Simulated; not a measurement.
# The potential across three layers of 1T-VSSe

Three layers of 1T-VSSe between vacuum on both sides (LDA+U, 18 × 18 k-points in the plane). The curve is the electrostatic potential energy of an electron, averaged over planes parallel to the surface; zero is the Fermi level.

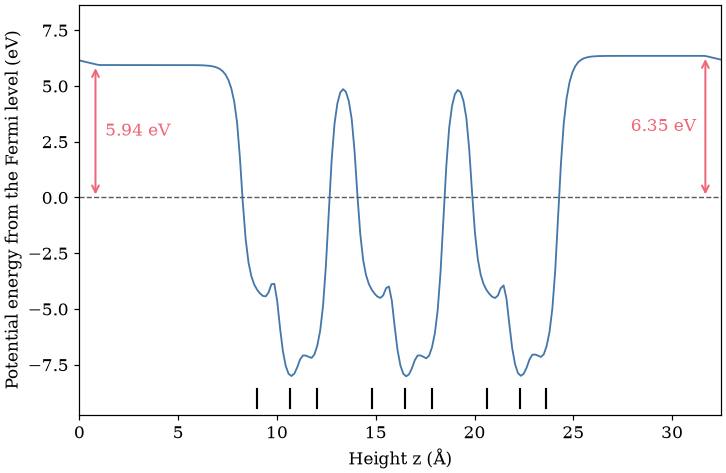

Away from the layers the potential is flat, and its height above the Fermi level is the work function: 6.35 eV on the upper face and 5.94 eV on the lower one. The difference of 0.41 eV is the step that the slab's dipole makes between its two sides. The kink at the cell's edge is the counter-step of the dipole correction. The ticks at the foot mark the nine atomic layers, 14.6 Å from the first to the last. Near the atoms the curve depends on how their cores are smoothed; only its flat parts count here. Whether such a sheet can be made isn't tested here.

Values given without a source come from calculations.

Measured cost: 12 min on 8 threads of Arm Neoverse V2, shared host (SCF, bands and DOS, LDA+U, spin-polarised, VSeS, 9 atoms, k-mesh 18×18×1, cutoff 420 eV).
